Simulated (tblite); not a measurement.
# Geometry relaxation of C7H9NSi

- system: C7H9NSi
- method: GFN2-xTB geometry optimisation, gas phase (tblite 0.8.0)

It belongs to a series of runs on one base structure; here: H on Si replaced by 4-pyridyl.

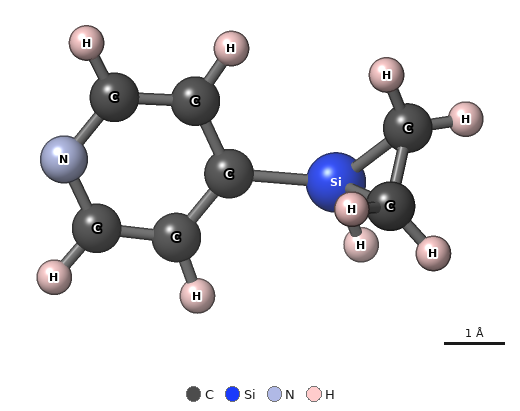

The input geometry (ball-and-stick view, seen at a tilt).

## Input
```
{"job": {"kind": "relax", "xc": "GFN2-xTB", "basis": "xTB"}, "charge": 0, "multiplicity": 1}
C     -2.568800    -1.202800     0.052400
C     -1.214700    -1.352500    -0.140300
C     -0.409100    -0.229900    -0.378300
Si     1.402900    -0.369500    -0.645100
C      2.514600     0.944100    -0.051500
C      2.293100    -0.056800     1.015100
C     -1.066900     1.019200    -0.432900
C     -2.435100     1.075300    -0.227300
N     -3.206000    -0.013900     0.007000
H     -3.220300    -2.057600     0.254100
H     -0.786800    -2.357300    -0.075700
H      1.924300    -1.669800    -1.141700
H      3.488900     0.985200    -0.514900
H      2.084500     1.929300     0.067100
H      3.067400    -0.774200     1.226400
H      1.622600     0.180400     1.842300
H     -0.526300     1.944400    -0.608300
H     -2.973200     2.012700    -0.260200
```

The first line tells a small driver script what to run in tblite; the rest is the geometry in Å.

Launched with:
```bash
OMP_NUM_THREADS=1 python <driver script> task.json out
```

## Log
```
step      E/eV     max force
  0    -656.44856    2.290
  1    -656.60457    0.938
  2    -656.65662    0.565
  3    -656.70801    0.564
  4    -656.72870    0.471
  5    -656.76213    0.467
  6    -656.78048    0.448
  7    -656.79974    0.297
  8    -656.80973    0.250
  9    -656.81947    0.277
 10    -656.82961    0.400
 11    -656.83834    0.349
 12    -656.84377    0.181
 13    -656.84763    0.173
 14    -656.85079    0.148
 15    -656.85347    0.134
 16    -656.85518    0.087
 17    -656.85628    0.088
 18    -656.85751    0.092
 19    -656.85905    0.120
 20    -656.86041    0.083
 21    -656.86131    0.071
 22    -656.86199    0.067
 23    -656.86281    0.086
 24    -656.86385    0.088
 25    -656.86480    0.091
 26    -656.86548    0.072
 27    -656.86603    0.065
 28    -656.86665    0.079
 29    -656.86735    0.080
 30    -656.86803    0.079
 31    -656.86865    0.052
 32    -656.86931    0.079
 33    -656.87014    0.087
 34    -656.87111    0.099
 35    -656.87204    0.079
 36    -656.87276    0.052
 37    -656.87326    0.053
 38    -656.87366    0.055
 39    -656.87416    0.068
 40    -656.87492    0.075
 41    -656.87604    0.095
 42    -656.87732    0.104
 43    -656.87840    0.084
 44    -656.87921    0.059
 45    -656.87992    0.069
 46    -656.88061    0.068
 47    -656.88115    0.047
 48    -656.88149    0.043
 49    -656.88177    0.047
 50    -656.88209    0.050
 51    -656.88240    0.034
 52    -656.88262    0.030
 53    -656.88277    0.030
 54    -656.88291    0.031
 55    -656.88308    0.032
 56    -656.88324    0.033
 57    -656.88335    0.024
 58    -656.88343    0.021
 59    -656.88349    0.022
 60    -656.88358    0.024
 61    -656.88369    0.030
 62    -656.88387    0.041
 63    -656.88413    0.043
 64    -656.88448    0.051
 65    -656.88494    0.063
 66    -656.88554    0.068
 67    -656.88633    0.089
 68    -656.88722    0.082
 69    -656.88800    0.065
 70    -656.88863    0.057
 71    -656.88912    0.052
 72    -656.88964    0.065
 73    -656.89015    0.054
 74    -656.89081    0.058
 75    -656.89156    0.081
 76    -656.89265    0.095
 77    -656.89374    0.102
 78    -656.89483    0.076
 79    -656.89570    0.082
 80    -656.89674    0.101
 81    -656.89810    0.133
 82    -656.90042    0.148
 83    -656.90240    0.112
 84    -656.90040    0.211
 85    -656.90415    0.080
 86    -656.90471    0.084
 87    -656.90613    0.095
 88    -656.90748    0.085
 89    -656.90901    0.097
 90    -656.91020    0.074
 91    -656.91099    0.091
 92    -656.91183    0.119
 93    -656.91283    0.050
 94    -656.91340    0.052
 95    -656.91373    0.042
 96    -656.91402    0.037
 97    -656.91430    0.044
 98    -656.91471    0.058
 99    -656.91531    0.047
100    -656.91587    0.052
101    -656.91629    0.055
102    -656.91673    0.060
103    -656.91740    0.062
104    -656.91848    0.079
105    -656.91987    0.096
106    -656.92106    0.067
107    -656.92185    0.065
108    -656.92242    0.059
109    -656.92303    0.054
110    -656.92359    0.046
111    -656.92398    0.038
112    -656.92426    0.028
113    -656.92448    0.026
114    -656.92465    0.025
115    -656.92478    0.026
116    -656.92488    0.022
117    -656.92500    0.020
118    -656.92509    0.019
119    -656.92516    0.021
120    -656.92520    0.018
121    -656.92524    0.011
122    -656.92527    0.012
123    -656.92530    0.013
124    -656.92533    0.013
125    -656.92535    0.012
126    -656.92537    0.009
```

## Trajectory as extended XYZ (Å, eV, eV/Å), 6 of the 127 frames kept, from step=0 to step=126
```
18
Properties=species:S:1:pos:R:3:forces:R:3 step=0 energy=-656.44856
C    -2.5688   -1.2028    0.0524   -1.0400   0.9880   0.0270
C    -1.2147   -1.3525   -0.1403    0.4450  -0.1570   0.0120
C    -0.4091   -0.2299   -0.3783   -1.3330   0.4940  -0.2170
Si    1.4029   -0.3695   -0.6451   -0.1060  -2.2610  -0.3490
C     2.5146    0.9441   -0.0515    1.0000   1.7430  -0.5370
C     2.2931   -0.0568    1.0151   -0.8840  -0.9120   0.5880
C    -1.0669    1.0192   -0.4329   -0.0320  -0.4890   0.2000
C    -2.4351    1.0753   -0.2273   -0.6670  -1.2340   0.2020
N    -3.2060   -0.0139    0.0070    1.5030   0.0930  -0.2030
H    -3.2203   -2.0576    0.2541    0.2370   0.2840  -0.0770
H    -0.7868   -2.3573   -0.0757   -0.0210   0.4720  -0.1040
H     1.9243   -1.6698   -1.1417   -0.2430   0.5880  -0.1490
H     3.4889    0.9852   -0.5149    0.1540   0.1100   0.2060
H     2.0845    1.9293    0.0671    0.1550   0.0590   0.1900
H     3.0674   -0.7742    1.2264    0.1950   0.3370   0.3040
H     1.6226    0.1804    1.8423    0.6440   0.1490  -0.0920
H    -0.5263    1.9444   -0.6083    0.0010  -0.2530  -0.0110
H    -2.9732    2.0127   -0.2602   -0.0080  -0.0100   0.0090
18
Properties=species:S:1:pos:R:3:forces:R:3 step=25 energy=-656.86480
C    -2.6397   -1.1888    0.0343    0.0140  -0.0380  -0.0010
C    -1.2832   -1.3816   -0.1649   -0.0270  -0.0150   0.0070
C    -0.4607   -0.2793   -0.3850   -0.0360  -0.0080  -0.0190
Si    1.3980   -0.5037   -0.5081    0.0130  -0.0350  -0.0240
C     2.5199    0.9452   -0.0778   -0.0070  -0.0320   0.0000
C     2.3355   -0.0674    1.0674    0.0250   0.0200  -0.0200
C    -1.0812    0.9655   -0.4353   -0.0170   0.0160   0.0050
C    -2.4499    1.0469   -0.2352    0.0110   0.0460   0.0130
N    -3.2189    0.0002    0.0131    0.0620  -0.0160  -0.0650
H    -3.2980   -2.0253    0.2298   -0.0250  -0.0160  -0.0010
H    -0.8611   -2.3755   -0.1403   -0.0310  -0.0060   0.0230
H     1.8459   -1.5759   -1.3853    0.0070   0.0290   0.0400
H     3.5100    0.9805   -0.5076    0.0100   0.0150   0.0030
H     2.1300    1.9390    0.0923   -0.0110  -0.0220   0.0060
H     3.2159   -0.6208    1.3575    0.0370   0.0060  -0.0090
H     1.7921    0.2914    1.9307    0.0150   0.0170   0.0040
H    -0.5023    1.8560   -0.6310   -0.0260   0.0020   0.0360
H    -2.9613    2.0000   -0.2663   -0.0140   0.0370   0.0020
18
Properties=species:S:1:pos:R:3:forces:R:3 step=50 energy=-656.88209
C    -2.6975   -1.1908   -0.0654    0.0020  -0.0040  -0.0010
C    -1.3304   -1.4004   -0.1399   -0.0320  -0.0120  -0.0020
C    -0.4782   -0.3070   -0.2749   -0.0340  -0.0040  -0.0190
Si    1.3797   -0.5437   -0.3982    0.0190  -0.0230  -0.0270
C     2.4890    0.9489   -0.1144    0.0030  -0.0060   0.0200
C     2.4479   -0.0350    1.0670    0.0290   0.0390  -0.0100
C    -1.0755    0.9502   -0.3316   -0.0110   0.0180   0.0020
C    -2.4547    1.0516   -0.2549    0.0010   0.0010  -0.0030
N    -3.2552    0.0071   -0.1235    0.0050  -0.0090  -0.0060
H    -3.3866   -2.0197    0.0433    0.0150   0.0070   0.0020
H    -0.9298   -2.4021   -0.0907   -0.0060  -0.0060  -0.0120
H     1.8311   -1.6228   -1.2632   -0.0270  -0.0150   0.0150
H     3.4366    1.0246   -0.6260    0.0040   0.0040  -0.0100
H     2.0625    1.9239    0.0719    0.0140   0.0200   0.0050
H     3.3690   -0.5636    1.2604    0.0210  -0.0210   0.0140
H     2.0049    0.3336    1.9807   -0.0220   0.0190   0.0090
H    -0.4718    1.8377   -0.4429    0.0040   0.0120   0.0030
H    -2.9497    2.0140   -0.3092    0.0150  -0.0190   0.0170
18
Properties=species:S:1:pos:R:3:forces:R:3 step=76 energy=-656.89265
C    -2.7204   -1.2076   -0.1821    0.0120   0.0050   0.0510
C    -1.3518   -1.4058   -0.2397   -0.0170  -0.0140  -0.0410
C    -0.4968   -0.3051   -0.2433   -0.0060  -0.0220  -0.0230
Si    1.3601   -0.5602   -0.2972    0.0590  -0.0580  -0.0440
C     2.5334    0.9099   -0.2040    0.0210  -0.0230   0.0900
C     2.4767    0.0728    1.0845   -0.0090   0.0160  -0.0200
C    -1.0948    0.9527   -0.2143   -0.0170  -0.0030   0.0130
C    -2.4759    1.0413   -0.1693   -0.0200   0.0180   0.0040
N    -3.2784   -0.0094   -0.1437   -0.0140   0.0010  -0.0050
H    -3.4054   -2.0465   -0.1498    0.0030   0.0280  -0.0410
H    -0.9564   -2.4087   -0.2926    0.0420  -0.0150   0.0430
H     1.7918   -1.7655   -0.9957   -0.0380   0.0410   0.0090
H     3.4743    0.8870   -0.7339   -0.0200   0.0070  -0.0170
H     2.1524    1.9177   -0.1169    0.0030  -0.0040  -0.0370
H     3.3720   -0.4877    1.3139   -0.0070   0.0330   0.0210
H     2.0808    0.5656    1.9618   -0.0130  -0.0060  -0.0370
H    -0.4988    1.8525   -0.2374    0.0300  -0.0250   0.0310
H    -2.9715    2.0034   -0.1520   -0.0110   0.0200   0.0030
18
Properties=species:S:1:pos:R:3:forces:R:3 step=101 energy=-656.91629
C    -2.7308   -1.1797   -0.4612    0.0080  -0.0030  -0.0110
C    -1.3654   -1.4005   -0.4209    0.0020  -0.0090  -0.0130
C    -0.5057   -0.3445   -0.1265    0.0090   0.0140   0.0000
Si    1.3463   -0.6334   -0.1041    0.0030  -0.0290   0.0320
C     2.5852    0.7550   -0.4130   -0.0100  -0.0230  -0.0010
C     2.4662    0.3436    1.0578   -0.0130   0.0050   0.0270
C    -1.0996    0.8903    0.1270    0.0110   0.0150  -0.0130
C    -2.4779    1.0052    0.0629   -0.0010   0.0010   0.0120
N    -3.2851   -0.0022   -0.2261    0.0030  -0.0030  -0.0190
H    -3.4127   -1.9853   -0.7034   -0.0370   0.0270   0.0310
H    -0.9740   -2.3866   -0.6193    0.0280  -0.0140  -0.0190
H     1.7297   -1.9900   -0.4682    0.0100   0.0040   0.0090
H     3.5254    0.5119   -0.8856   -0.0020   0.0260  -0.0270
H     2.2629    1.7562   -0.6588   -0.0160   0.0050  -0.0050
H     3.3359   -0.1319    1.4871   -0.0010  -0.0050  -0.0110
H     2.0565    1.0873    1.7261   -0.0270   0.0030   0.0050
H    -0.5016    1.7559    0.3675    0.0500  -0.0110  -0.0080
H    -2.9641    1.9549    0.2471   -0.0190  -0.0030   0.0110
18
Properties=species:S:1:pos:R:3:forces:R:3 step=126 energy=-656.92537
C    -2.7285   -1.1553   -0.4749   -0.0050   0.0010   0.0010
C    -1.3697   -1.4194   -0.4468    0.0000   0.0030   0.0000
C    -0.4817   -0.3931   -0.1336    0.0040   0.0040  -0.0030
Si    1.3663   -0.6961   -0.0879    0.0040  -0.0020  -0.0040
C     2.5214    0.7573   -0.4230   -0.0050  -0.0070  -0.0030
C     2.4207    0.3700    1.0563   -0.0010   0.0050  -0.0010
C    -1.0354    0.8573    0.1369    0.0030  -0.0010   0.0020
C    -2.4089    1.0158    0.0802   -0.0020  -0.0050   0.0060
N    -3.2449    0.0347   -0.2187   -0.0040   0.0030   0.0000
H    -3.4440   -1.9322   -0.7140    0.0000   0.0010  -0.0010
H    -1.0037   -2.4117   -0.6653    0.0020   0.0010  -0.0010
H     1.7921   -2.0473   -0.4163    0.0000   0.0040   0.0050
H     3.4786    0.5782   -0.8901    0.0000   0.0040   0.0000
H     2.1249    1.7263   -0.6924    0.0040  -0.0070   0.0050
H     3.3164   -0.0441    1.4949    0.0010   0.0010   0.0010
H     1.9600    1.0973    1.7098    0.0010  -0.0020   0.0010
H    -0.4024    1.6947    0.3885    0.0010  -0.0010  -0.0040
H    -2.8697    1.9741    0.2847   -0.0040  -0.0010  -0.0020
```

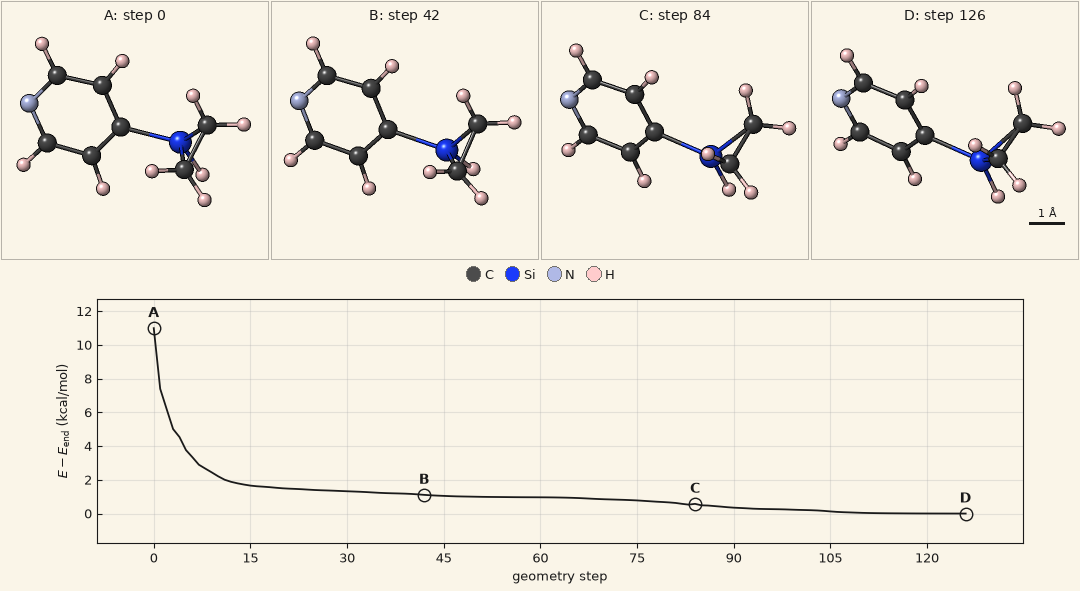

Frames of the relaxation (ball-and-stick view, seen at a tilt) above the curves, on which the letters mark them (steps are counted from 0).

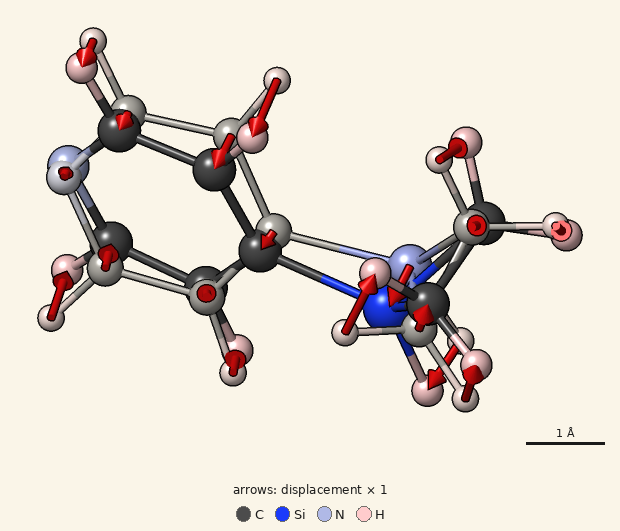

Start (faint) and end (solid) with the displacements as red arrows, at true length (ball-and-stick view, seen at a tilt). The two geometries are laid on each other by the best rigid fit. After 126 geometry steps the energy has fallen by 11.0 kcal/mol. Largest force component: 2.3 eV/Å at the start, 0.007 eV/Å at the end. The largest move after the best rigid fit is that of H17, 1.03 Å. By element the largest moves are H 1.03 Å, Si 0.64 Å, C 0.59 Å, N 0.22 Å. Among the contacts that change: Si4–C5 1.820 → 1.887 Å, C5–C6 1.479 → 1.532 Å, C3–Si4 1.837 → 1.873 Å, Si4–H12 1.486 → 1.454 Å. Among the angles that change: C6–Si4–H12 105.7° → 119.9°, C3–Si4–C6 108.7° → 118.4°, Si4–C6–H16 114.1° → 120.6°. (Atoms are counted from 1 in the order of the input.)

## Key numbers

- outcome: converged
- total energy: −656.9254 eV
- hardware: 1 CPU thread, shared host
- wall time: 1 s
- peak memory: 0.18 GiB

Hardware used: one thread of Arm Neoverse V1. The machine was shared with other jobs.
